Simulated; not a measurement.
System: Mn3ZnN (amorphous cell), 5 atoms in the cell.

```
Mn Zn N
1.0
     4.54732    0.85632    0.32735
     0.26666    3.90059   -0.36036
    -0.80713    0.56628    3.59756
Mn Zn N
3 1 1
Cartesian
  2.6955 2.7139 2.2449
  2.9333 4.5060 0.4308
  0.5636 1.0506 2.1835
  1.4400 2.5669 -0.0879
  0.0381 3.0277 1.3151
```

Method: DFT with r2SCAN, PAW plane waves, Ueff = 6.53 eV on Mn d, spin-polarised, 4×5×5 k mesh, 500 eV cutoff.

How will the Mn d shell be filled?

Counting eigenvalues over 0.6 as filled, Mn (atom A) has 5 filled d states (d⁵), 5 up and 0 down, high spin; the eigenvalues sum to 5.3; Mn (atom B) has 5 filled d states (d⁵), 0 up and 5 down, high spin; the eigenvalues sum to 5.3. The small eigenvalues come from mixing with neighbours' orbitals.

The atoms aren't at rest in this cell (largest force 3.2 eV/Å), so the relaxed material can differ.

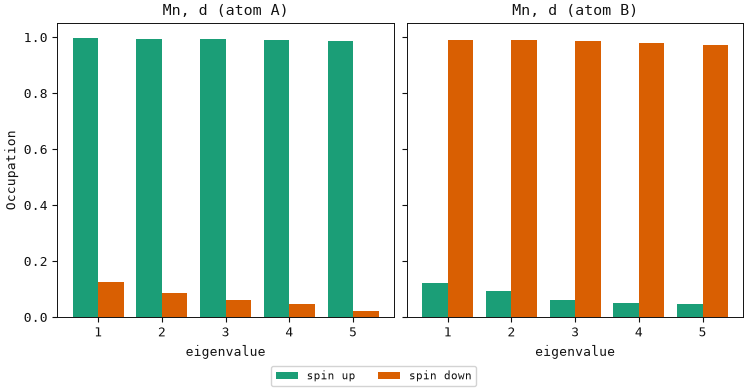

Eigenvalues of the local occupation matrix of the d shell, one panel for each unlike atom (Löwdin-orthogonalised atomic projectors).

Timing: the run behind this (5 atoms in its input) took 2 min of wall time on one thread of Intel Xeon Platinum 8259CL (Skylake/Cascade Lake). The host was shared, so the time is rough. The program was a development build.
